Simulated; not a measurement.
# C3H9OSi (SMILES CCC[SiH]O) (doublet): what the fields show

The calculation's input:

```
crystal:
  periodic: [false, false, false]
  atoms:
    - {symbol: C, position_ang: [-1.919849, -0.419667, 0.722776]}
    - {symbol: C, position_ang: [-0.747432, 0.290904, 0.034664]}
    - {symbol: C, position_ang: [0.186807, 1.005049, 1.035814]}
    - {symbol: O, position_ang: [2.512870, 0.719226, -0.606199]}
    - {symbol: Si, position_ang: [1.644092, 1.897292, 0.221001]}
    - {symbol: H, position_ang: [-2.537076, 0.290203, 1.287317]}
    - {symbol: H, position_ang: [-2.567171, -0.918478, -0.008585]}
    - {symbol: H, position_ang: [-1.561499, -1.180695, 1.426750]}
    - {symbol: H, position_ang: [-1.137359, 1.021119, -0.687321]}
    - {symbol: H, position_ang: [-0.166059, -0.435189, -0.546554]}
    - {symbol: H, position_ang: [0.579814, 0.281124, 1.762478]}
    - {symbol: H, position_ang: [-0.379569, 1.745619, 1.619261]}
    - {symbol: H, position_ang: [1.128782, 2.941219, -0.739062]}
    - {symbol: H, position_ang: [3.249019, 1.040953, -1.145432]}
basis:
  gaussian:
    orbitals: def2-SVPD
magnetization:
  spin_polarized: true
  initial_magnetization: 1
hamiltonian:
  xc: pbe0
output:
  forces: true
  orbitals: {seedname: orbitals}
```

Launched as:

```sh
dft run input.yaml --threads 2 --pin off --max-ram 4350MiB --events-out events.jsonl --progress --plain --runs-dir runs
```

Geometry: B3LYP/6-31G*.

Computed with isolated molecule in a Gaussian basis; Kohn-Sham density functional theory, functional PBE0.

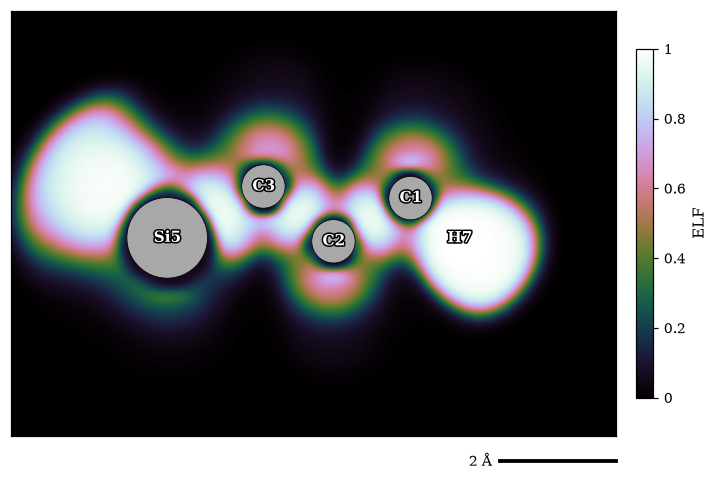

Figure 1. Electron localisation function on the plane of atoms C2, C1 and H7. Grey discs cover the atomic cores.

What do the fields say about this system?

Answer.
- The plane passes through C, Si and H nuclei.
- C–C (1.53 Å): the ELF peaks at about 0.95 between the atoms: localised, covalent bonding.
- C–Si (1.89 Å): the ELF peaks at about 0.95 between the atoms; a shared electron pair.
- C–H (1.10 Å): the ELF climbs to about 1 towards the hydrogen, as it does in any bond to H: a covalent bond by its length.
- The ELF also peaks beside Si5, away from the bonds: non-bonding electrons, paired or unpaired.

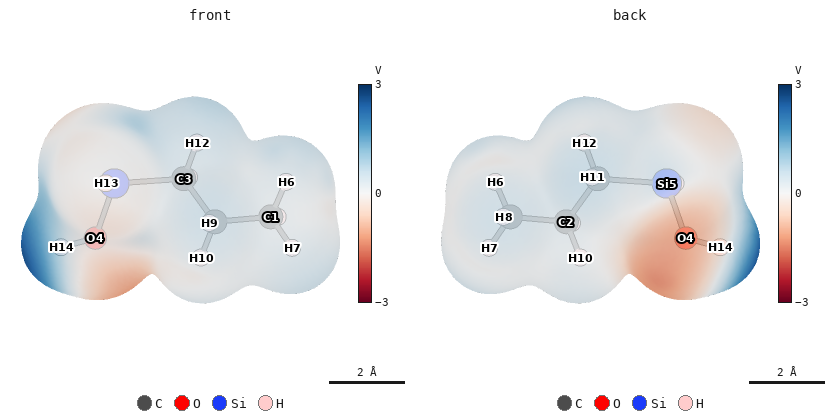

Figure 2. The molecular electrostatic potential painted on the density surface at 0.002 e/bohr³, seen from the front and from behind; the colour scale runs from red (negative) to blue (positive).

Which sites attract a positive test charge, and which a negative one?

Answer. A positive charge is drawn to the negative regions and a negative charge to the positive ones. The most negative region (about −1.4 V) lies over O4, the most positive (about +2.5 V) over H14. O4 is a likely acceptor of a hydrogen bond.

How polar is the molecule by this calculation?

Answer. Its dipole moment is 0.47 D.

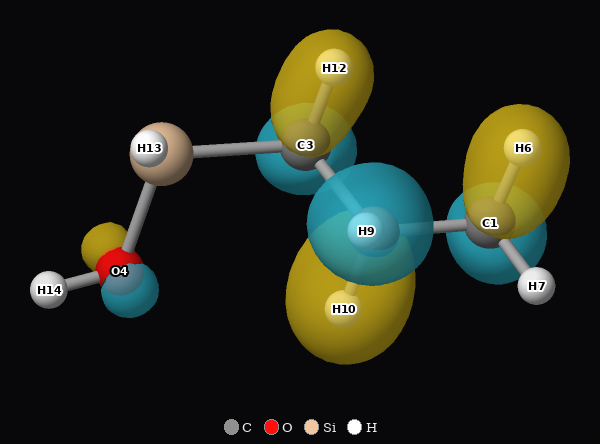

Figure 3. The HOMO−1 (β) at ±0.15 Å⁻³ᐟ² (yellow and cyan are the two phases), seen across its widest extent.

Describe this orbital and give its energy.

Answer. It lies mainly on C2 (about 25 %), C1 (about 10 %), H9 (about 10 %), H10 (about 10 %), C3 (about 10 %) and H6 (about 5 %). Its energy is −9.30 eV.

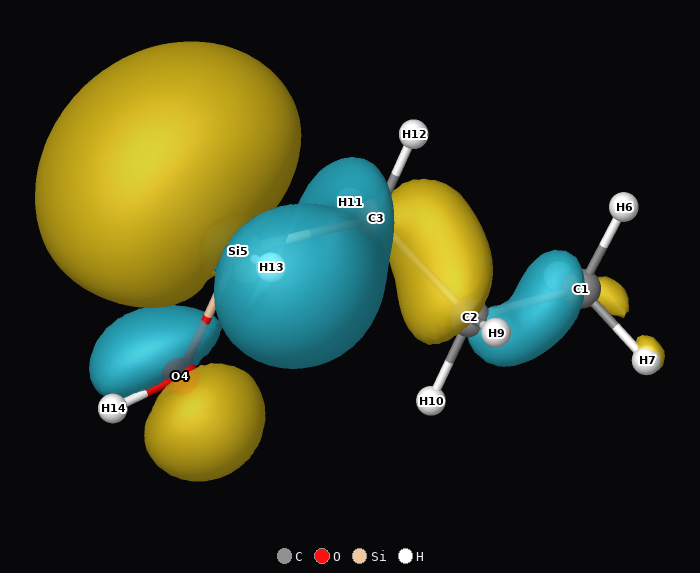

Figure 4. The HOMO (α) at ±0.08 Å⁻³ᐟ² (yellow and cyan are the two phases), seen at a tilt.

What is the character of this orbital?

Answer. Its weight (Hirshfeld) is mainly on Si5 (about 65 %), O4 (about 10 %), H13 (about 10 %) and C3 (about 5 %). Its energy is −5.60 eV.

Run time: the run behind this (14 atoms in its input) took 9.9 s of wall time on 2 threads of Arm Neoverse V1. The host was shared with other jobs. The program was a development build.
